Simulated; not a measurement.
# Calculations on C2H7NO

## 1. Relaxation

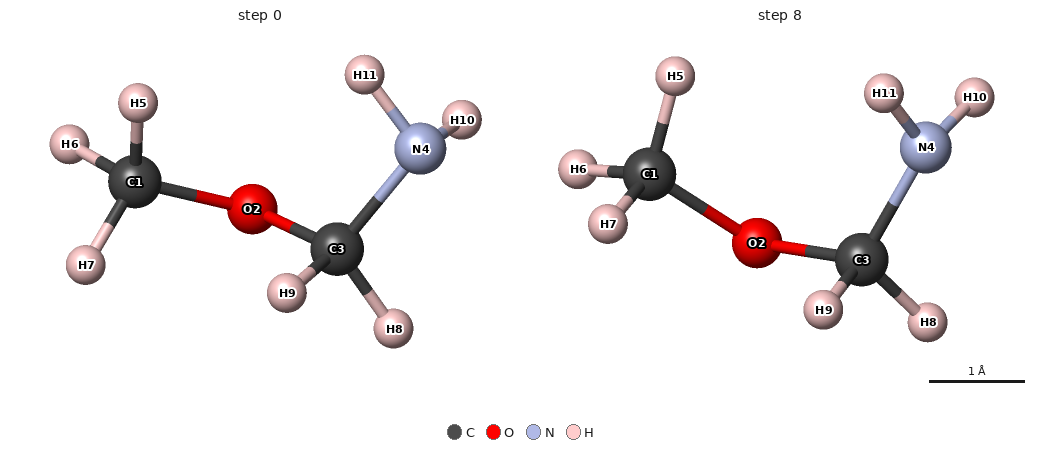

The structure of C2H7NO before (left) and after (right) a relaxation, at one scale.

A ball-and-stick model, seen at a tilt.

The run was meant to prepare an end point of a later path (torsion) calculation, from a guessed geometry; whether the relaxed structure still is that end point isn't judged here.

All numbers below come from an electronic-structure code, RKS PBE/6-31G. Set-up: no spin polarisation; force threshold 0.015 eV/Å; at most 40 steps.

> Describe what moved and what it gained.

H5 moves most after the best rigid fit: 0.60 Å. Largest moves by element: H 0.60 Å, O 0.40 Å, N 0.17 Å, C 0.13 Å. Some distances before and after: O2–C3 1.387 → 1.491 Å, C1–H6 1.167 → 1.099 Å, N4–H10 1.084 → 1.017 Å, C1–O2 1.389 → 1.454 Å. Bond angles that change, for instance: C3–N4–H10 100.1° → 117.1°, H10–N4–H11 101.0° → 114.5°, C3–N4–H11 106.2° → 118.4°. Among other motions, groups turn about O2–C3 by about 35°. The energy falls by 0.760 eV in 8 geometry steps. The largest force component goes from 3.5 to 0.0094 eV/Å. The run took 22 s on 1 thread of Arm Neoverse V2, on a shared host, peak memory 0.13 GiB.

## 2. Relaxation

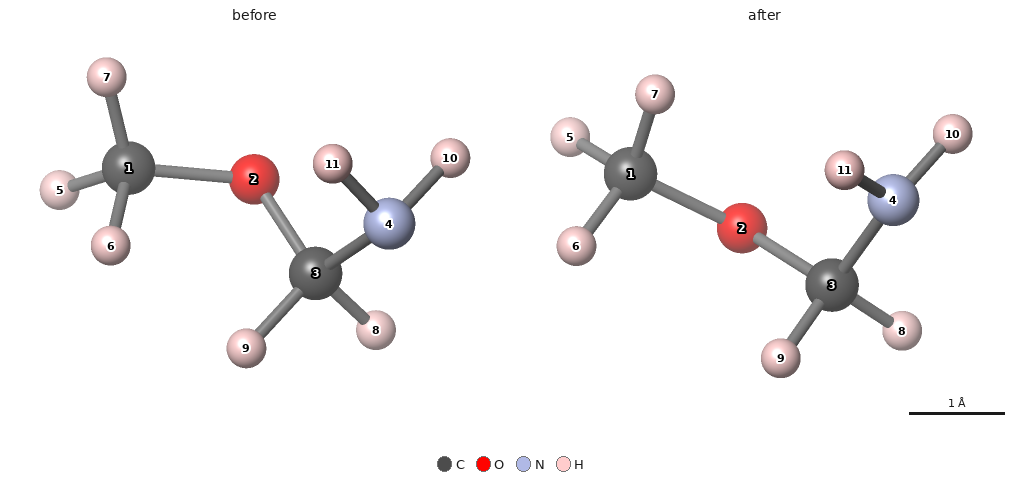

The structure of C$_{2}$H$_{7}$NO before (left) and after (right) a relaxation, at one scale.

Style: ball-and-stick. Shown at a tilt.

The run was meant to prepare an end point of a later path (torsion) calculation, from a guessed geometry; whether the relaxed structure still is that end point isn't judged here.

All numbers below come from RKS PBE/6-31G. Settings: no spin polarisation; force threshold 0.015 eV/Å; at most 40 steps.

Q: What changed between the two?

A: After 9 accepted moves (11 points after the start) the energy has fallen by 21.2 kcal/mol. Largest force component: 3.5 eV/Å at the start, 0.0074 eV/Å at the end. The line search rejected the trial steps at points 6, 8 of the run, counted from 0. The largest move after the best rigid fit is that of O2, 0.61 Å. Largest moves by element: O 0.61 Å, H 0.56 Å, N 0.30 Å, C 0.14 Å. Some distances before and after: O2–C3 1.387 → 1.490 Å, N4–H10 1.084 → 1.017 Å, C1–O2 1.389 → 1.453 Å, C1–H6 1.167 → 1.111 Å. Bond angles that change, for instance: C3–N4–H10 100.1° → 117.1°, H10–N4–H11 101.0° → 114.5°, C3–N4–H11 106.2° → 118.4°. Among other motions, groups turn about C1–O2 by about 55°, O2–C3 by about 35°. Cost: 27 s on 1 thread of Arm Neoverse V2, with other jobs on the host, peak memory 0.13 GiB.

## 3. Path

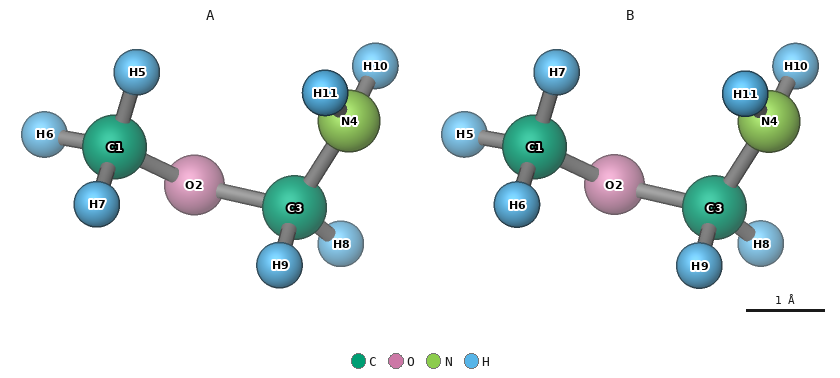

The two relaxed end points of a path for C2H7NO. A ball-and-stick model, seen at a tilt.

Level of theory: RKS PBE/6-31G.

Input file:
```yaml
crystal:
  periodic: [false, false, false]
  atoms:
    - { symbol: C, position_ang: [-0.560117, 1.400084, 0.000863] }
    - { symbol: O, position_ang: [-0.775861, 0.188955, 0.775016] }
    - { symbol: C, position_ang: [0.336772, -0.792172, 0.621031] }
    - { symbol: "N", position_ang: [0.514701, -1.374566, -0.669839] }
    - { symbol: H, position_ang: [-0.511225, 1.197394, -1.088458] }
    - { symbol: H, position_ang: [-1.421198, 2.0533, 0.202625] }
    - { symbol: H, position_ang: [0.372338, 1.92264, 0.304377] }
    - { symbol: H, position_ang: [0.065839, -1.563095, 1.356939] }
    - { symbol: H, position_ang: [1.282991, -0.30111, 0.923681] }
    - { symbol: H, position_ang: [-0.243282, -1.95194, -1.026214] }
    - { symbol: H, position_ang: [1.004441, -0.83629, -1.379621] }
basis:
  gaussian: { orbitals: "6-31G" }
hamiltonian:
  xc: pbe
neb:
  order_check: false
  images: 5
  f_tol: 0.03
  max_iterations: 60
  initial_path: idpp
  final_atoms:
    - { symbol: C, position_ang: [-0.62852887, 1.36734928, -0.09162456] }
    - { symbol: O, position_ang: [-0.94741975, 0.11295344, 0.56951023] }
    - { symbol: C, position_ang: [0.2272692, -0.8001624, 0.65746364] }
    - { symbol: "N", position_ang: [0.74169158, -1.31467875, -0.57016] }
    - { symbol: H, position_ang: [-1.55009294, 1.96676586, -0.07819873] }
    - { symbol: H, position_ang: [0.17380936, 1.92173295, 0.44128304] }
    - { symbol: H, position_ang: [-0.31297095, 1.21762362, -1.14423397] }
    - { symbol: H, position_ang: [-0.16260408, -1.61611511, 1.28311329] }
    - { symbol: H, position_ang: [1.04285878, -0.27466605, 1.19313335] }
    - { symbol: H, position_ang: [0.12785937, -1.91563517, -1.11493027] }
    - { symbol: H, position_ang: [1.3535273, -0.72196766, -1.12495602] }
```

Command:
```bash
dft run input.yaml --threads 1 --pin off --max-ram 2048MiB --backend cpu --events-out ev --progress --plain --runs-dir out
```

Predict the minimum-energy path and its barrier.

The two ends have the same energy, and the highest point, image 3, lies 9.1 kJ/mol above the start. The motion is a rotation about the C1–O2 bond by about 120°. No bond forms or breaks between the ends. Bond angles that change up to the highest image, for instance: O2–C1–H6 106.3° → 109.4°, O2–C1–H5 112.2° → 109.7°. The band is converged. At the top, the vibrational analysis gives one imaginary mode (203i cm⁻¹), as a transition state must have.

Energies of the converged images:

| image | path (Å) | E (kJ/mol) |
| --- | --- | --- |
| 0 | 0.00 | 0.0 |
| 1 | 0.55 | 1.9 |
| 2 | 1.11 | 6.4 |
| 3 | 1.66 | 9.1 |
| 4 | 2.25 | 6.3 |
| 5 | 2.83 | 1.8 |
| 6 | 3.42 | 0.0 |

The geometry at the top of the path:

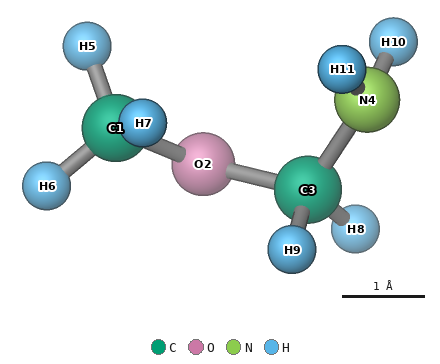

Cost: 56 s on 1 thread of Arm Neoverse V2, with other jobs on the host, peak memory 0.099 GiB.
